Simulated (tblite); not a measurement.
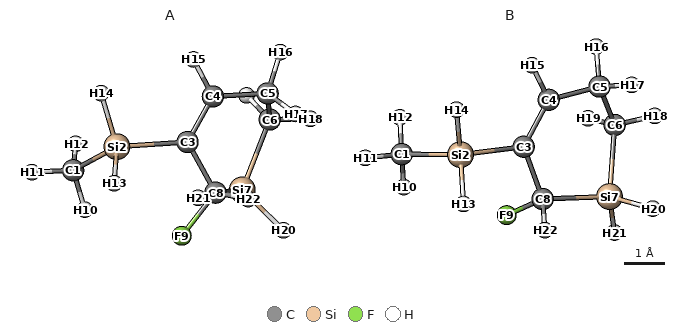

Two geometries of C6H13FSi2, drawn at one scale. One is the start of a relaxation, the other its converged end. The picture is a ball-and-stick view, seen at a tilt.

Method: tblite, GFN2-xTB geometry optimisation, gas phase. 

Which one is relaxed?

Structure A is the relaxed one. After 196 geometry steps the energy has fallen by 7.01 kcal/mol. The largest move after the best rigid fit is that of H21, 2.12 Å. Largest moves by element: H 2.12 Å, F 1.78 Å, Si 0.81 Å, C 0.65 Å. Some distances before and after: C1–Si2 1.855 → 1.898 Å, C3–C8 1.526 → 1.492 Å, Si7–C8 1.893 → 1.924 Å, Si2–H14 1.495 → 1.470 Å. Bond angles that change, for instance: C4–C3–C8 125.8° → 118.6°, C3–C8–Si7 115.5° → 109.7°, C8–Si7–H21 114.3° → 108.5°. Among other motions, torsion angles change about Si7–C8 by about 70°, C3–C8 by about 60°, C6–Si7 by about 40°.

The GFN2-xTB geometry optimisation behind this (22 atoms in its input) took 3.6 s of wall time on one thread of Arm Neoverse N1, with a peak memory of 0.18 GiB. The host was shared with other jobs.
